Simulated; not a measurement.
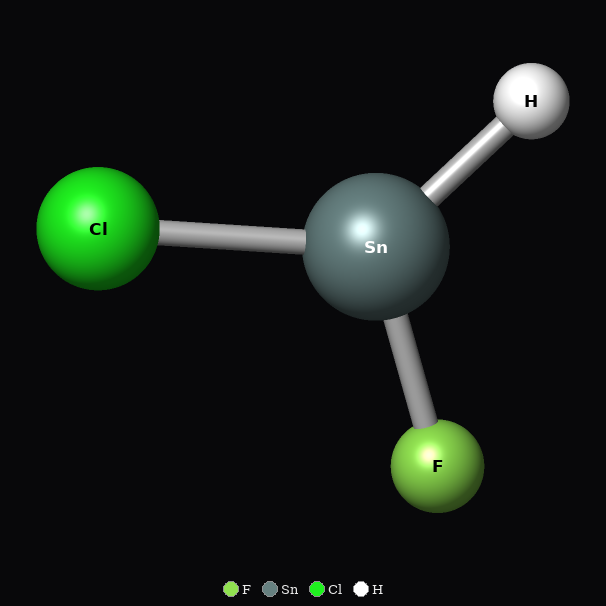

The species has charge +1 and is a spin singlet. The computed structure is the end point of a PBE0-D4/def2-TZVP optimisation. No frequency run is at hand to confirm it as a minimum. Properties computed with RKS PBE0-D4/def2-TZVPP, core potentials on Sn.

Predict the main results.

The species is ClFHSn⁺ (`[F][SnH+][Cl]`).
- HOMO energy (Kohn–Sham orbital): −15.67 eV
- LUMO energy (Kohn–Sham orbital): −9.01 eV
- HOMO–LUMO gap: 6.66 eV

Time and hardware: the PBE0-D4/def2-TZVPP run behind this (4 atoms in its input) needed 1.7 s of wall time on 2 threads of AMD EPYC 7R43. The host was shared with other jobs. The program was a development build.
